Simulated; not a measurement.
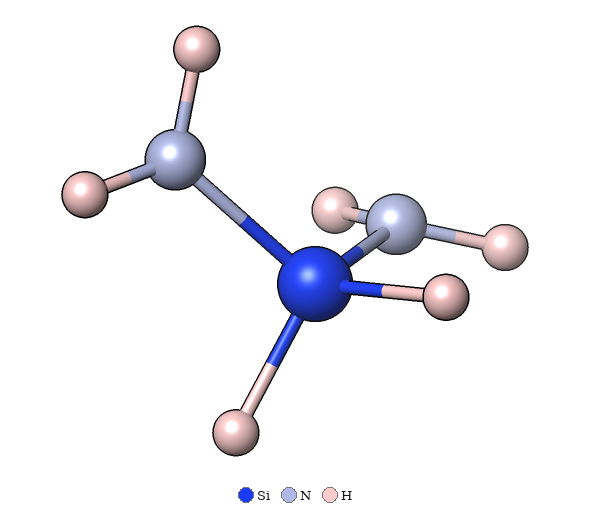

Ball-and-stick drawing of a structure. Every bond is drawn as one stick, whatever its order.

The computed structure is the end point of a PBE0-D4/def2-TZVP optimisation.

What is the molecular formula?

Answer. H6N2Si, 9 atoms: 6 hydrogen, 2 nitrogen and 1 silicon.

How many sets of symmetry-equivalent atoms are there?

Answer. 5: 1 Si, 2 N, 2 H, 2 H, 2 H.

Which point group does it belong to?

Answer. C2.

Count the bonded pairs by element.

Answer. 4 N–H, 2 N–Si, 2 Si–H. Sticks follow a distance rule.

Timing: the PBE0-D4/def2-TZVP relaxation behind this (9 atoms in its input) needed 4 s of wall time on 8 threads of Arm Neoverse V1. The host was shared, and the program was a development build.
